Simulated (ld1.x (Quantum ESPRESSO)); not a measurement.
# A PAW potential for fluorine, from input to tests

Task: generate the file, and judge it by its errors in other configurations, its logarithmic derivatives, its ghosts and its cutoff.

Program: ld1.x (Quantum ESPRESSO) 7.5. Reference atom: PBEsol, scalar-relativistic, spherical and spin-unpolarised. All values are calculated.

### 1 Settings

Typed settings, in words:

```json
{
 "element": "fluorine (F, Z = 9)",
 "type": "PAW",
 "frozen core": "[He]",
 "valence charge": "7",
 "reference configuration": "2s2 2p5",
 "partial waves": "2s (bound): rcut 0.55, rcutus 0.70 bohr; 2s channel at -1.4 Ry: rcut 0.55, rcutus 0.70 bohr; 2p (bound): rcut 0.70, rcutus 0.85 bohr; 2p channel at -0.45 Ry: rcut 0.70, rcutus 0.85 bohr; 3d channel at -0.15 Ry: rcut 0.80, rcutus 0.90 bohr; 3d channel at 1.2 Ry: rcut 0.80, rcutus 0.90 bohr",
 "local potential": "all-electron potential smoothed inside 0.55 bohr (lloc = -1)",
 "core correction": "Bessel-smoothed model core inside 0.70 bohr",
 "augmentation charge": "PSQ, radius 0.60 bohr"
}
```

### 2 Generating the potential

F.in

```
 &input
   title='F', zed=9., rel=1, dft='PBESOL', iswitch=3,
   config='[He] 2s2 2p5 3d-2',
   nld=3, rlderiv=1.00, eminld=-4.0, emaxld=5.0, deld=0.02
 /
 &inputp
   pseudotype=3, lpaw=.true., tm=.true., lloc=-1, rcloc=0.55,
   nlcc=.true., new_core_ps=.true., rcore=0.70,
   which_augfun='PSQ', rmatch_augfun=0.60,
   file_pseudopw='F.UPF', file_wfcaegen='ae.wfc', file_wfcncgen='nc.wfc', file_beta='beta', file_chi='chi', file_wfcusgen='us.wfc'
 /
6
2S  1  0   2.00   0.00  0.55  0.70  0.0
2S  1  0   0.00  -1.40  0.55  0.70  0.0
2P  2  1   5.00   0.00  0.70  0.85  0.0
2P  2  1   0.00  -0.45  0.70  0.85  0.0
3D  3  2  -2.00  -0.15  0.80  0.90  0.0
3D  3  2  -2.00   1.20  0.80  0.90  0.0
 &test
   configts(1)='2s2 2p5'
 /
```

The run is started by

```sh
$ ld1.x < F.in > F.out
```

What the program wrote to F.out (without the banner and most projector matrices):

```text
     Program LD1 v.7.5
     --------------------------- All-electron run ----------------------------

     F
     scalar relativistic calculation

     atomic number is  9.00
     dft =PBESOL   lsd =0 sic =0 latt =0  beta=0.20 tr2=1.0E-14
     Exchange-correlation= PBESOL
                           (   1   4  10   8   0   0   0)
     mesh =1105 r(mesh) =  99.76081 a.u. xmin = -7.00 dx = 0.01250
     1 Ry =  13.60569312 eV, c = 137.03599908

     n l     nl                  e(Ry)          e(Ha)          e(eV)
     1 0     1S 1( 2.00)       -48.5945       -24.2973      -661.1624
     2 0     2S 1( 2.00)        -2.1844        -1.0922       -29.7204
     2 1     2P 1( 5.00)        -0.8123        -0.4061       -11.0517

     final scf error:  4.9E-15 reached in  22 iterations

     Etot =    -198.896219 Ry,     -99.448109 Ha,   -2706.120913 eV

     Ekin =     198.653027 Ry,      99.326514 Ha,    2702.812129 eV
     Encl =    -476.966171 Ry,    -238.483086 Ha,   -6489.455357 eV
     Eh   =      99.223089 Ry,      49.611545 Ha,    1349.998902 eV
     Exc  =     -19.806164 Ry,      -9.903082 Ha,    -269.476588 eV

     normalization and overlap integrals

     s(1S/1S) =  1.000000  <r> =   0.1767  <r2> =    0.0421  r(max) =   0.1139
     s(2S/2S) =  1.000000  <r> =   1.0060  <r2> =    1.2343  r(max) =   0.7617
     s(2P/2P) =  1.000000  <r> =   1.1047  <r2> =    1.6352  r(max) =   0.7066

     ------------------------ End of All-electron run ------------------------

     --------------------- Generating PAW atomic setup --------------------

      Generating local potential from pseudized AE potential:
      Matching radius rcloc =   0.5500

      Local pseudo, rcloc= 0.550 Estimated cut-off energy=    78.58 Ry

      Computing core charge for nlcc:

       r > 0.71 : true rho core
      Core charge pseudized with two Bessel functions
      Integrated core pseudo-charge :   0.10
      Wfc-us  2S rcutus= 0.707  Estimated cut-off energy=    87.34 Ry
      Wfc-us  2S rcutus= 0.707  Estimated cut-off energy=    88.56 Ry
      Wfc-us  2P rcutus= 0.842  Estimated cut-off energy=   107.05 Ry
      Wfc-us  2P rcutus= 0.842  Estimated cut-off energy=   108.02 Ry
      Wfc-us  3D rcutus= 0.907  Estimated cut-off energy=   123.01 Ry
      Wfc-us  3D rcutus= 0.907  Estimated cut-off energy=   124.15 Ry

     Required augmentation: PSQ   radius:    0.600000

     Q pseudized with Bessel functions
     Expected ecutrho=    1249.7119 due to l1=  1   l2=  2

     Estimated PAW energy =  -58.468200 Ryd

     The PAW screened D coefficients
     2.99989     2.88154     0.00000     0.00000     0.00000     0.00000
     2.88154     2.76781     0.00000     0.00000     0.00000     0.00000
     0.00000     0.00000    -0.47650    -0.37222     0.00000     0.00000
     0.00000     0.00000    -0.37222    -0.29051     0.00000     0.00000
     0.00000     0.00000     0.00000     0.00000    -0.01016    -0.01273
     0.00000     0.00000     0.00000     0.00000    -0.01273    -0.01505

     The PAW descreened D coefficients (US)
     2.22867     2.12483     0.00000     0.00000     0.00000     0.00000
     2.12483     2.02574     0.00000     0.00000     0.00000     0.00000
     0.00000     0.00000     0.59149     0.48888     0.00000     0.00000
     0.00000     0.00000     0.48888     0.40267     0.00000     0.00000
     0.00000     0.00000     0.00000     0.00000    -0.03861    -0.03925
     0.00000     0.00000     0.00000     0.00000    -0.03925    -0.03942

     ------------------- End of pseudopotential generation -------------------

     [... the all-electron block is printed once more ...]


     Computing logarithmic derivative in   0.99655
     Computing logarithmic derivative in   0.99655
     Computing the partial wave expansion
     R is outside the sphere for l=    0 j= 0.00
     R is outside the sphere for l=    0 j= 0.00
     R is outside the sphere for l=    1 j= 0.00
     R is outside the sphere for l=    1 j= 0.00
     R is outside the sphere for l=    2 j= 0.00
     R is outside the sphere for l=    2 j= 0.00

     ---------------------- Testing the pseudopotential ----------------------

     F
     scalar relativistic calculation

     atomic number is  9.00   valence charge is  7.00
     dft = SLA  PW   PSX  PSC   lsd =0 sic =0 latt =0  beta=0.20 tr2=1.0E-14
     mesh =1105 r(mesh) =  99.76081 xmin = -7.00 dx = 0.01250

     n l     nl             e AE (Ry)        e PS (Ry)    De AE-PS (Ry)
     1 0     2S   1( 2.00)       -2.18441       -2.18447        0.00006
     2 1     2P   1( 5.00)       -0.81228       -0.81230        0.00002

     eps = 6.7E-15  iter =  6

     Etot =    -198.896219 Ry,     -99.448109 Ha,   -2706.120913 eV
     Etotps =   -58.468419 Ry,     -29.234210 Ha,    -795.503369 eV

     Ekin =      50.294284 Ry,      25.147142 Ha,     684.288594 eV
     Encl =    -131.371428 Ry,     -65.685714 Ha,   -1787.399329 eV
     Ehrt =      42.414888 Ry,      21.207444 Ha,     577.083943 eV
     Ecxc =     -19.806163 Ry,      -9.903082 Ha,    -269.476577 eV
     (Ecc =      -0.095868 Ry,      -0.047934 Ha,      -1.304353 eV)

     ---------------------- End of pseudopotential test ----------------------
```

It took 1.3 s on 1 thread of Neoverse-V1, shared host. This counts the later configuration tests of the new file too.

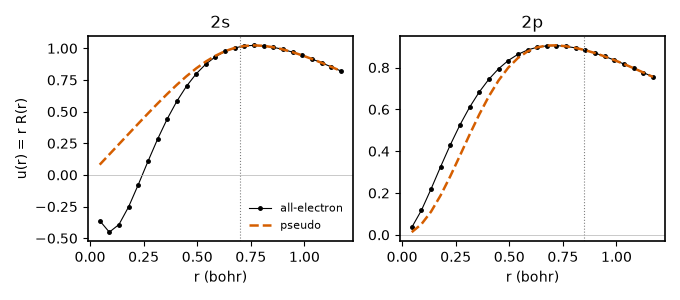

All-electron and pseudo partial waves (2s, 2p), with the matching radii dotted. The curves join 26 sampled radii.

### 3 Testing the new file in other configurations

F.test.in

```
 &input
   title='F', zed=9., rel=1, dft='PBESOL', iswitch=2,
   config='[He] 2s2 2p5 3d-2'
 /
 &test
   file_pseudo='F.UPF', nconf=8,
   configts(1)='2s2 2p5',
   configts(2)='2s2 2p4',
   configts(3)='2s2 2p3',
   configts(4)='2s2 2p2',
   configts(5)='2s1 2p5',
   configts(6)='2s1 2p6',
   configts(7)='2s2 2p5.3',
   configts(8)='2s2 2p1'
 /
```

The run is started by

```sh
$ ld1.x < F.test.in > F.test.out
```

F.test.out, the pseudopotential blocks:

```text
     ---------------------- Testing the pseudopotential ----------------------

     F
     scalar relativistic calculation

     atomic number is  9.00   valence charge is  7.00
     dft =SLA  PW   PSX  PSC   lsd =0 sic =0 latt =0  beta=0.20 tr2=1.0E-14
     mesh =1105 r(mesh) =  99.76081 xmin = -7.00 dx = 0.01250

     n l     nl             e AE (Ry)        e PS (Ry)    De AE-PS (Ry)
     1 0     2S   1( 2.00)       -2.18441       -2.18447        0.00006
     2 1     2P   1( 5.00)       -0.81228       -0.81230        0.00002

     eps = 1.4E-15  iter =  6

     Etot =    -198.896219 Ry,     -99.448109 Ha,   -2706.120914 eV
     Etotps =   -58.468419 Ry,     -29.234209 Ha,    -795.503362 eV

     Ekin =      50.294285 Ry,      25.147142 Ha,     684.288603 eV
     Encl =    -131.371428 Ry,     -65.685714 Ha,   -1787.399331 eV
     Ehrt =      42.414887 Ry,      21.207444 Ha,     577.083943 eV
     Ecxc =     -19.806163 Ry,      -9.903082 Ha,    -269.476577 eV
     (Ecc =      -0.095868 Ry,      -0.047934 Ha,      -1.304353 eV)

     ---------------------- End of pseudopotential test ----------------------

     ---------------------- Testing the pseudopotential ----------------------

     F
     [...]
     n l     nl             e AE (Ry)        e PS (Ry)    De AE-PS (Ry)
     1 0     2S   1( 2.00)       -3.46782       -3.46775       -0.00008
     2 1     2P   1( 4.00)       -2.07413       -2.07400       -0.00013

     eps = 3.0E-15  iter =  9

     Etot =    -197.476466 Ry,     -98.738233 Ha,   -2686.804198 eV
     Etotps =   -57.048638 Ry,     -28.524319 Ha,    -776.186260 eV
     dEtot_ae =       1.419752 Ry
     dEtot_ps =       1.419781 Ry,   Delta E=      -0.000028 Ry

     [...]
     ---------------------- End of pseudopotential test ----------------------

     ---------------------- Testing the pseudopotential ----------------------

     F
     [...]
     n l     nl             e AE (Ry)        e PS (Ry)    De AE-PS (Ry)
     1 0     2S   1( 2.00)       -4.97983       -4.97966       -0.00017
     2 1     2P   1( 3.00)       -3.59242       -3.59216       -0.00025

     eps = 2.9E-15  iter =  8

     Etot =    -194.663071 Ry,     -97.331535 Ha,   -2648.526005 eV
     Etotps =   -54.235338 Ry,     -27.117669 Ha,    -737.909371 eV
     dEtot_ae =       4.233148 Ry
     dEtot_ps =       4.233080 Ry,   Delta E=       0.000068 Ry

     [...]
     ---------------------- End of pseudopotential test ----------------------

     ---------------------- Testing the pseudopotential ----------------------

     F
     [...]
     n l     nl             e AE (Ry)        e PS (Ry)    De AE-PS (Ry)
     1 0     2S   1( 2.00)       -6.68351       -6.68362        0.00011
     2 1     2P   1( 2.00)       -5.33500       -5.33488       -0.00012

     eps = 4.3E-15  iter =  7

     Etot =    -190.217225 Ry,     -95.108612 Ha,   -2588.037187 eV
     Etotps =   -49.789560 Ry,     -24.894780 Ha,    -677.421481 eV
     dEtot_ae =       8.678994 Ry
     dEtot_ps =       8.678858 Ry,   Delta E=       0.000136 Ry

     [...]
     ---------------------- End of pseudopotential test ----------------------

     ---------------------- Testing the pseudopotential ----------------------

     F
     [...]
     n l     nl             e AE (Ry)        e PS (Ry)    De AE-PS (Ry)
     1 0     2S   1( 1.00)       -3.48092       -3.48092       -0.00000
     2 1     2P   1( 5.00)       -2.08348       -2.08339       -0.00010

     eps = 2.5E-15  iter =  9

     Etot =    -196.080875 Ry,     -98.040438 Ha,   -2667.816217 eV
     Etotps =   -55.652973 Ry,     -27.826486 Ha,    -757.197267 eV
     dEtot_ae =       2.815343 Ry
     dEtot_ps =       2.815446 Ry,   Delta E=      -0.000103 Ry

     [...]
     ---------------------- End of pseudopotential test ----------------------

     ---------------------- Testing the pseudopotential ----------------------

     F
     [...]
     n l     nl             e AE (Ry)        e PS (Ry)    De AE-PS (Ry)
     1 0     2S   1( 1.00)       -2.22012       -2.22023        0.00011
     2 1     2P   1( 6.00)       -0.84401       -0.84405        0.00003

     eps = 8.4E-15  iter = 11

     Etot =    -197.522087 Ry,     -98.761043 Ha,   -2687.424895 eV
     Etotps =   -57.094222 Ry,     -28.547111 Ha,    -776.806467 eV
     dEtot_ae =       1.374132 Ry
     dEtot_ps =       1.374196 Ry,   Delta E=      -0.000064 Ry

     [...]
     ---------------------- End of pseudopotential test ----------------------

     ---------------------- Testing the pseudopotential ----------------------

     F
     [...]
     n l     nl             e AE (Ry)        e PS (Ry)    De AE-PS (Ry)
     1 0     2S   1( 2.00)       -1.85443       -1.85451        0.00008
     2 1     2P   1( 5.30)       -0.49277       -0.49281        0.00004

     eps = 8.3E-15  iter =  7

     Etot =    -199.091187 Ry,     -99.545594 Ha,   -2708.773594 eV
     Etotps =   -58.663411 Ry,     -29.331705 Ha,    -798.156365 eV
     dEtot_ae =      -0.194968 Ry
     dEtot_ps =      -0.194992 Ry,   Delta E=       0.000024 Ry

     [...]
     ---------------------- End of pseudopotential test ----------------------

     ---------------------- Testing the pseudopotential ----------------------

     F
     [...]
     n l     nl             e AE (Ry)        e PS (Ry)    De AE-PS (Ry)
     1 0     2S   1( 2.00)       -8.55411       -8.55510        0.00099
     2 1     2P   1( 1.00)       -7.27887       -7.27890        0.00004

     eps = 4.4E-15  iter =  9

     Etot =    -183.926283 Ry,     -91.963141 Ha,   -2502.444558 eV
     Etotps =   -43.498449 Ry,     -21.749225 Ha,    -591.826554 eV
     dEtot_ae =      14.969936 Ry
     dEtot_ps =      14.969969 Ry,   Delta E=      -0.000033 Ry

     [...]
     ---------------------- End of pseudopotential test ----------------------
```

The tests as a table, with energies relative to 2s2 2p5.

```tsv
valence configuration	charge	ΔE all-electron (eV)	error AE − PS (meV)
2s2 2p4	+1	19.317	-0.4
2s2 2p3	+2	57.595	+0.9
2s2 2p2	+3	118.084	+1.9
2s1 2p5	+1	38.305	-1.4
2s1 2p6	0	18.696	-0.9
2s2 2p5.3	-0.3	-2.653	+0.3
2s2 2p1	+4	203.676	-0.4
```

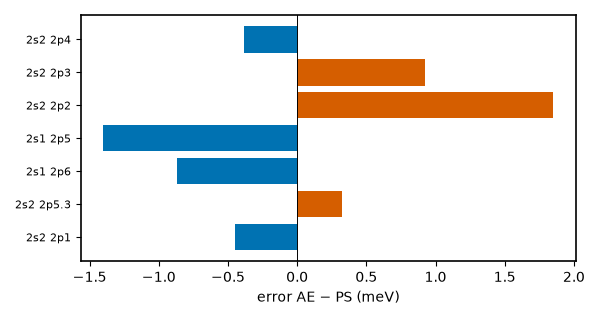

Error of the potential in each test configuration.

### 4 Scattering by logarithmic derivatives

Taken from the files of the generation run. The phase is arctan(r·u′/u) with u = r·R, unwrapped, with energies in Ry. A pole is an energy at which the radial function vanishes at the test radius. The pseudo phase is shifted by a multiple of π to meet the all-electron one at the reference energy. Levels narrower than the energy grid can be missing from the poles. Left out: d, where the overlap operator is not positive , so their phases aren't trusted. The last column is the largest difference on the grid between −1 and +1 Ry.

| channel | radius (bohr) | reference (Ry) | poles AE | poles PS | window around the reference with phases within 0.05 rad (Ry) | largest difference near zero (rad) |
| --- | --- | --- | --- | --- | --- | --- |
| s | 1.00 | -2.18 | none | none | the whole range | 0.000 |
| p | 1.00 | -0.81 | 4.54 | 4.52 | the whole range | 0.000 |

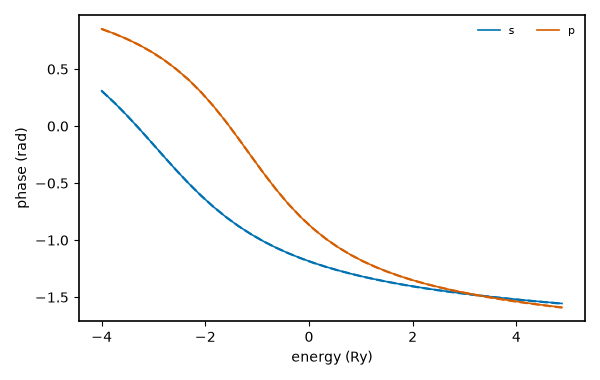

All-electron (solid) and pseudo (dashed) phases against energy.

### 5 Plane-wave convergence, by spherical Bessel functions

A separate test, outside the generator: the pseudo-atom's Hamiltonian at the reference potential is diagonalised in spherical Bessel functions j_l(qr) that vanish at 20 bohr, with q² up to the cutoff.

No cutoffs are read. The overlap operator is not positive in d (lowest eigenvalue -28.820), so the test is not defined there. The ghost test is not conclusive.

### 6 Outcome

```
                                                quantity                  value
                                                 cutoffs         not determined
                                            bound ghosts         not determined
                            largest test error (AE − PS)  +1.9 meV, for 2s2 2p2
largest phase difference near zero energy, channels read              0.000 rad
         lowest eigenvalue of the overlap (Bessel basis)            -28.820 (d)
               density cutoff estimated by the generator                1250 Ry
```

What this shows: The overlap operator is not positive definite in d, so a plane-wave run would break down once the basis is large enough. The worst unpolarised test, 2s2 2p2, is off by 1.9 meV on 118.1 eV; by total energies transferability rates as very good. No cutoffs are read. Ghosts could not be judged. Near zero energy the phases of the channels with partial waves that could be evaluated agree within 0.001 rad.
